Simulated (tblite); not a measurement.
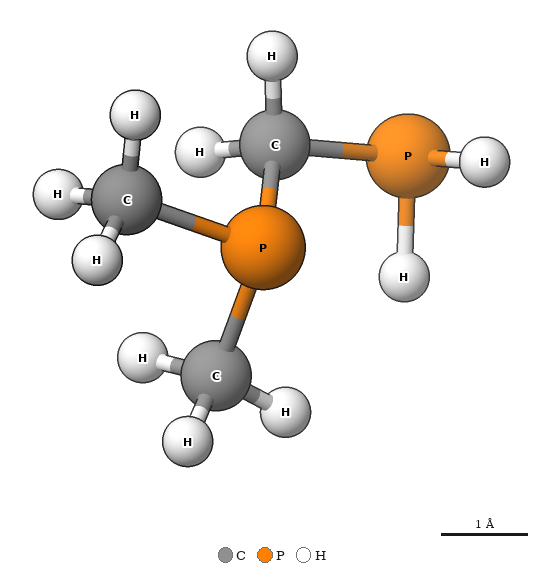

Starting structure of C$_{3}$H$_{10}$P$_{2}$. The picture is a ball-and-stick view, seen from a free direction.

Level of theory: GFN2-xTB geometry optimisation, gas phase in tblite.

```xyz
15

C    -1.5526   -1.0671   -0.7089
P     0.1401   -0.3805   -0.7445
C    -0.2352    1.4037   -0.8160
C     0.5669   -0.5521    1.0536
P     2.2876   -0.0303    1.5178
H    -2.1786   -0.5915    0.0625
H    -2.0480   -0.9025   -1.6782
H    -1.5324   -2.1359   -0.5095
H     0.6707    2.0039   -0.7298
H    -0.9373    1.7104   -0.0212
H    -0.7114    1.6450   -1.7825
H    -0.1497   -0.0030    1.6770
H     0.4682   -1.6146    1.3455
H     2.2658    1.2229    0.8528
H     2.9415   -0.7004    0.4596
```

Predict the outcome.

After 22 geometry steps the energy has fallen by 1.45 kcal/mol. The atom that moves furthest after the best rigid fit is H6 (0.057 Å). Largest moves by element: H 0.057 Å, P 0.045 Å, C 0.017 Å. Near-neighbour distances that change, for instance: P2–C3 1.825 → 1.850 Å, C1–P2 1.827 → 1.851 Å, P5–H14 1.419 → 1.395 Å, P5–H15 1.413 → 1.393 Å. Bond angles that change, for instance: H14–P5–H15 94.3° → 91.5°, C1–P2–C3 100.2° → 97.8°, H10–C3–H11 107.2° → 109.6°.

The structure at the end:

```xyz
15

C    -1.5499   -1.0556   -0.6973
P     0.1768   -0.3923   -0.7684
C    -0.2484    1.4073   -0.8133
C     0.5514   -0.5502    1.0538
P     2.2731   -0.0344    1.5223
H    -2.1320   -0.5641    0.0819
H    -2.0268   -0.8940   -1.6624
H    -1.5163   -2.1266   -0.5059
H     0.6587    2.0023   -0.7250
H    -0.9375    1.6708   -0.0112
H    -0.7074    1.6276   -1.7757
H    -0.1669    0.0138    1.6589
H     0.4594   -1.6074    1.3271
H     2.2662    1.1831    0.8415
H     2.8950   -0.6724    0.4517
```

After the run, drawn alike:

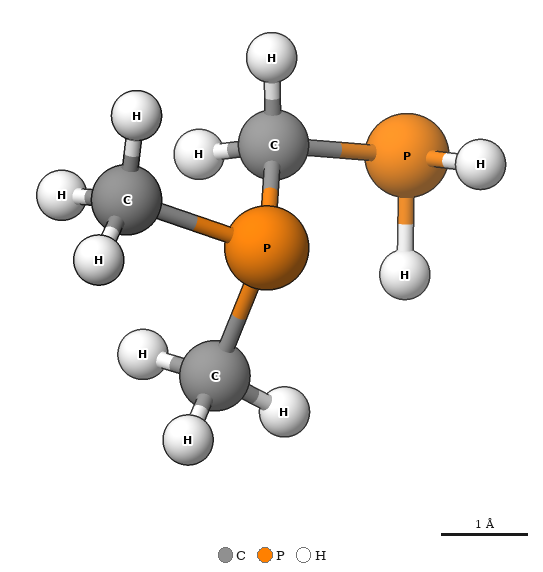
